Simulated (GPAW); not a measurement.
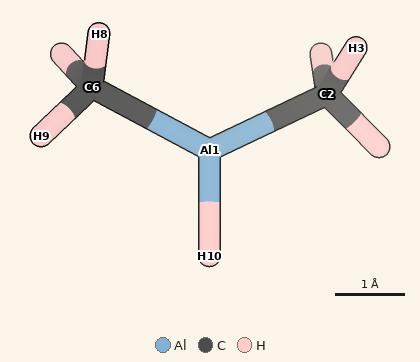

Fig. 1: The input geometry (stick view, seen at a tilt; atoms are numbered from 1 in the order of the input). Sticks mark near contacts. Bond lengths as drawn: Al–C 1.99 Å, Al–H 1.55 Å and C–H 1.10 Å.

**C2H7Al: property calculation**

- system: C2H7Al
- method: LDA (PW92)/real-space grid, RKS, scalar-relativistic datasets (GPAW 26.7.0)

The geometry comes from this level: GFN2-xTB.

### Input file (molecule.py)
```python
import numpy as np
from ase import Atoms
from ase.units import Bohr, Debye
from gpaw import GPAW

# Set up the molecule
positions_bohr = np.array(
              [[ -0.620114,  -1.057623,  -0.007464],
               [  3.128763,  -1.346619,  -0.003704],
               [  3.999794,  -0.549589,   1.699790],
               [  4.025268,  -0.382103,  -1.603168],
               [  3.727201,  -3.329338,  -0.097321],
               [ -2.700116,   2.074447,   0.004762],
               [ -2.481116,   3.208566,  -1.715115],
               [ -2.252856,   3.343719,   1.580265],
               [ -4.718419,   1.626336,   0.159663],
               [ -2.108424,  -3.587796,  -0.017745]])
system = Atoms("AlCHHHCHHHH", positions=positions_bohr * Bohr)
system.center(vacuum=4.5)

# DFT calculator
gpaw_calc = GPAW(mode="fd", xc="LDA", maxiter=100, h=0.2, txt="-")
system.calc = gpaw_calc

energy = system.get_potential_energy()
print(f"Energy: {energy:.5f} eV")
forces = system.get_forces()
print("Forces (eV/Ang)")
for symbol, f in zip(system.symbols, forces):
    print(f'{symbol:2} {f[0]:9.4f} {f[1]:9.4f} {f[2]:9.4f}')
dipole = system.get_dipole_moment() / Debye
print(f"Dipole = {np.linalg.norm(dipole):.3f} D")
homo, lumo = gpaw_calc.get_homo_lumo()
print(f"HOMO = {homo:.3f} eV")
print(f"LUMO                    {lumo:.3f} eV")
print(f"Gap = {lumo - homo:.3f} eV")
```

Run on 1 thread of AMD EPYC (Zen 3), 64 GiB of memory available, shared host.

Launched with:
```bash
python molecule.py
```

### The program's output
```
__  _  _
 | _ |_)|_||  |
 |__||  | ||/\| - 26.7.0

units:  Angstrom and eV
cores:  1
OpenMP: False

Versions:
  Python: 3.12.14
  ASE:    3.29.0
  Numpy:  2.5.5
  Scipy:  1.18.1
  Libxc:  7.0.0

        _gpaw.cpython-312-x86_64-linux-gnu.so

Input parameters:
  mode=FD(),
  h=0.2,
  maxiter=100,
  xc=XC(name='LDA')

Diagonalizing LCAO Hamiltonian
Converting LCAO to fd mode
         .--------------------------------.
        /|                                |
       / |                                |
      /  |                                |
     /   |                                |
    /    |                                |
   /     |                                |
  /      |                                |
 *       |          H                     |
 |       |                                |
 |       |      H  CH      H              |
 |       |           Al   C               |
 |       |        H       HH              |
 |       .--------------------------------.
 |      /                                /
 |     /                                /
 |    /                                /
 |   /                                /
 |  /                                /
 | /                                /
 |/                                /
 *--------------------------------*

Atoms  # Å, Bohr magnetons
|   | symbol |        x |        y |        z |    initial magnetic moments |
|---|--------|----------|----------|----------|-----------------------------|
| 0 |     Al | 6.668730 | 5.838910 | 5.403650 | ( 0.0000,  0.0000,  0.0000) |
| 1 |      C | 8.652550 | 5.685980 | 5.405640 | ( 0.0000,  0.0000,  0.0000) |
| 2 |      H | 9.113480 | 6.107750 | 6.307090 | ( 0.0000,  0.0000,  0.0000) |
| 3 |      H | 9.126960 | 6.196380 | 4.559240 | ( 0.0000,  0.0000,  0.0000) |
| 4 |      H | 8.969230 | 4.636770 | 5.356100 | ( 0.0000,  0.0000,  0.0000) |
| 5 |      C | 5.568040 | 7.496330 | 5.410120 | ( 0.0000,  0.0000,  0.0000) |
| 6 |      H | 5.683930 | 8.096480 | 4.500000 | ( 0.0000,  0.0000,  0.0000) |
| 7 |      H | 5.804720 | 8.168000 | 6.243840 | ( 0.0000,  0.0000,  0.0000) |
| 8 |      H | 4.500000 | 7.259200 | 5.492090 | ( 0.0000,  0.0000,  0.0000) |
| 9 |      H | 5.881150 | 4.500000 | 5.398210 | ( 0.0000,  0.0000,  0.0000) |

Unit cell  # Å
| periodic |         x |         y |         z |   lengths |    angles |
|----------|-----------|-----------|-----------|-----------|-----------|
|       no | 13.626960 |  0.000000 |  0.000000 | 13.626960 | 90.000000 |
|       no |  0.000000 | 12.668000 |  0.000000 | 12.668000 | 90.000000 |
|       no |  0.000000 |  0.000000 | 10.807090 | 10.807090 | 90.000000 |

Number of symmetries: 1
Symmetry operations  # r_c * U_cc + t_c -> r_c
|   | kind |            matrix            |
|---|------|------------------------------|
| 0 |  E   |  1, 0, 0,  0, 1, 0,  0, 0, 1 |

BZ-sampling:
  Number of BZ points: 1
  Number of IBZ points: 1

  Monkhorst-Pack size: [1, 1, 1]
  Monkhorst-Pack shift: [0, 0, 0]

K-points  # in reciprocal-cell coordinates
|   |                                coordinates |     weight |
|---|--------------------------------------------|------------|
| 0 | (  0.00000000,   0.00000000,   0.00000000) | 1.00000000 |

Uniform wave function grid shape: (np.int64(67), np.int64(63), np.int64(55))
Spin-components: 1 (collinear spins)
Bands:           15
Projectors:      36
Spin-degeneracy: 2
Datatype:        float64

  Storage: CPU
  Wave functions: 27_858_600 bytes (27_858_600 per core)

Parallelization:
  kpt:    1
  domain: 1
  band:   1

Density:
  Valence electrons: 18.0
  Components: 1
  Grid points: [68 64 56]
  Charge: 0.0  # |e|

Potential:
  Grid points: [68 64 56]

species:
  Al:
    name:    Aluminium
    Z:       13.0
    valence: 3
    core:    10
    charge:  0.0  # [|e|]
    file:    Al.LDA.gz
    compensation charges:
      type: gauss
      rc: 0.34  # [Å]
      lmax: 2
    cutoffs:
      filter: 1.91  # [Å]
      core: 2.36  # [Å]
    projectors
    | kind |    occ | energy [eV] | rcut [Å] |
    |------|--------|-------------|----------|
    |   3s |  2.000 |      -7.830 |    1.085 |
    |   3p |  1.000 |      -2.783 |    1.085 |
    |    s |        |      19.382 |    1.085 |
    |    p |        |      24.428 |    1.085 |
    |    d |        |       0.000 |    1.085 |

    Using partial waves for Al as LCAO basis

  C:
    name:    Carbon
    Z:       6.0
    valence: 4
    core:    2
    charge:  0.0  # [|e|]
    file:    C.LDA.gz
    compensation charges:
      type: gauss
      rc: 0.20  # [Å]
      lmax: 2
    cutoffs:
      filter: 1.14  # [Å]
      core: 1.14  # [Å]
    projectors
    | kind |    occ | energy [eV] | rcut [Å] |
    |------|--------|-------------|----------|
    |   2s |  2.000 |     -13.639 |    0.635 |
    |   2p |  2.000 |      -5.414 |    0.635 |
    |    s |        |      13.573 |    0.635 |
    |    p |        |      21.797 |    0.635 |
    |    d |        |       0.000 |    0.635 |

    Using partial waves for C as LCAO basis

  H:
    name:    Hydrogen
    Z:       1.0
    valence: 1
    core:    0
    charge:  0.0  # [|e|]
    file:    H.LDA.gz
    compensation charges:
      type: gauss
      rc: 0.15  # [Å]
      lmax: 2
    cutoffs:
      filter: 0.85  # [Å]
      core: 0.53  # [Å]
    projectors
    | kind |    occ | energy [eV] | rcut [Å] |
    |------|--------|-------------|----------|
    |   1s |  1.000 |      -6.353 |    0.476 |
    |    s |        |      20.858 |    0.476 |
    |    p |        |       0.000 |    0.476 |

    Using partial waves for H as LCAO basis

Reference energy: -8700.929091  # eV

eigensolver:
  PPCG
  Converge bands: occupied
  niter=2

density mixing:
  MSR1-Mixer
  Pratt-step length: 0.05
  Maximum mixing coefficient: 0.75
  Old densities: 10
  SVD Regularization: 0.005
  Good broyden scale: 1.0
  Trust region scale: 1.0
  Backstep threshold: 4.0
  History deletion threshold: 6.0
  Fourier metric: weight=20.0, sigma=0.015

occupation numbers:
  # Zero width

FastPoissonSolver using
    Stencil: 6*3+1=19 point O(h^6) finite-difference Laplacian
    FFT axes: []
    FST axes: [np.int64(2), np.int64(1), np.int64(0)]

xc functional:
  name: None
interpolation: tri-quintic # 5. degree polynomial

Initialization done in: 1.879 s

convergence criteria:
- Maximum [total energy] change in last 3 cyles: 0.0005 eV / valence electron
- Maximum integral of absolute [dens]ity change: 0.0001 electrons / valence electron
- Maximum integral of absolute [eigenst]ate change: 4e-08 eV^2 / valence electron
maximum number of iterations: 100

SCF iterations
|iter     |     time |      energy | eigst |  dens |
|---------|----------|-------------|-------|-------|
|iter:   1| 00:00:02 |  -56.484832 | +1.23 |       |
|iter:   2| 00:00:04 |  -54.863501 | +0.06 | -0.42 |
|iter:   3| 00:00:05 |  -48.355796 | +0.83 | -0.47 |
|iter:   4| 00:00:06 |  -48.298761 | -0.02 | -1.18 |
|iter:   5| 00:00:07 |  -48.277492 | -1.13 | -1.48 |
|iter:   6| 00:00:08 |  -48.277548 | -2.14 | -2.38 |
|iter:   7| 00:00:09 |  -48.277709c| -2.97 | -2.62 |
|iter:   8| 00:00:10 |  -48.277709c| -3.66 | -3.24 |
|iter:   9| 00:00:11 |  -48.277712c| -4.45 | -3.83 |
|iter:  10| 00:00:12 |  -48.277713c| -5.12 | -4.24c|
|iter:  11| 00:00:13 |  -48.277713c| -5.83 | -4.54c|
|iter:  12| 00:00:14 |  -48.277713c| -6.48 | -5.03c|
|iter:  13| 00:00:15 |  -48.277713c| -7.18 | -5.28c|
|iter:  14| 00:00:16 |  -48.277713c| -7.47c| -5.79c|

Converged in 14 steps
SCF loop duration: 14.120 s (1.009 s/step)
Energy contributions relative to reference atoms: (reference = -8700.929091)

Energy contributions:
  Kinetic:          49.648205
  Coulomb:         -53.512996
  Zero:              0.185505
  External:          0.000000
  Xc:              -44.598426
  Entropy:           0.000000
  Spinorbit:         0.000000
  ----------------------------
  Free energy:     -48.277713
  Extrapolated:    -48.277713

dipole moment: (0.083185, 0.141822, 0.000844)  # |e|*Ang

Fermi level: -4.281
Eigenvalues  # (at kpt = [0.000, 0.000, 0.000])
| band index |      eig [eV] | occ [0-2] |
|------------|---------------|-----------|
|          0 |       -16.563 |     2.000 |
|          1 |       -16.371 |     2.000 |
|          2 |        -9.639 |     2.000 |
|          3 |        -9.494 |     2.000 |
|          4 |        -9.368 |     2.000 |
|          5 |        -9.331 |     2.000 |
|          6 |        -9.305 |     2.000 |
|          7 |        -6.699 |     2.000 |
|          8 |        -6.633 |     2.000 |
|          9 |        -1.930 |     0.000 |
|         10 |        -0.713 |     0.000 |
|         11 |        -0.001 |     0.000 |
|         12 |         0.556 |     0.000 |
|         13 |         1.351 |     0.000 |
|         14 |         1.516 |     0.000 |

Gap: 4.702 eV
Transition (v -> c):
  (s=0, k=0, n=8, [0.00, 0.00, 0.00]) -> (s=0, k=0, n=9, [0.00, 0.00, 0.00])
No difference between direct/indirect transitions
vacuum-level: 0.000  # V
Energy: -48.27771 eV

Forces  # eV/Ang
|        x |        y |        z |
|----------|----------|----------|
|  0.47245 |  0.81909 | -0.00370 |  # Al   0
| -0.58517 |  0.09531 | -0.01077 |  # C    1
|  0.00571 |  0.12869 |  0.18163 |  # H    2
|  0.00458 |  0.16010 | -0.16165 |  # H    3
| -0.09889 | -0.14431 | -0.00795 |  # H    4
|  0.35121 | -0.51126 |  0.05143 |  # C    5
|  0.12220 |  0.06404 | -0.19813 |  # H    6
|  0.14360 |  0.09830 |  0.15228 |  # H    7
| -0.07899 | -0.14514 |  0.00286 |  # H    8
| -0.33071 | -0.57384 | -0.00120 |  # H    9

Force computation time: 0.066  # s
Forces (eV/Ang)
Al    0.4725    0.8191   -0.0037
C    -0.5852    0.0953   -0.0108
H     0.0057    0.1287    0.1816
H     0.0046    0.1601   -0.1617
H    -0.0989   -0.1443   -0.0080
C     0.3512   -0.5113    0.0514
H     0.1222    0.0640   -0.1981
H     0.1436    0.0983    0.1523
H    -0.0790   -0.1451    0.0029
H    -0.3307   -0.5738   -0.0012
Dipole = 0.790 D
HOMO = -6.633 eV
LUMO                    -1.930 eV
Gap = 4.702 eV
```

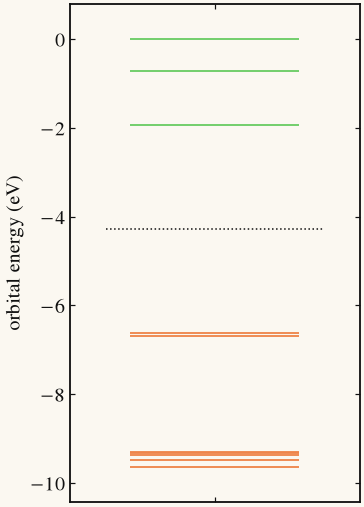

Fig. 2: Orbital energies near the frontier; the dotted line parts filled from empty levels, and levels within 0.02 eV of each other stand side by side. Highest filled −6.63 eV, lowest empty −1.93 eV, 4.70 eV apart.

### Summary

| quantity | value |
| --- | --- |
| outcome | converged |
| energy relative to the program's reference atoms | −48.2777 eV |
| largest force | 0.946 eV/Å |
| HOMO | −6.63 eV |
| LUMO | −1.93 eV |
| dipole moment | 0.79 D |
| wall time | 17 s |
| peak memory | 0.61 GiB |
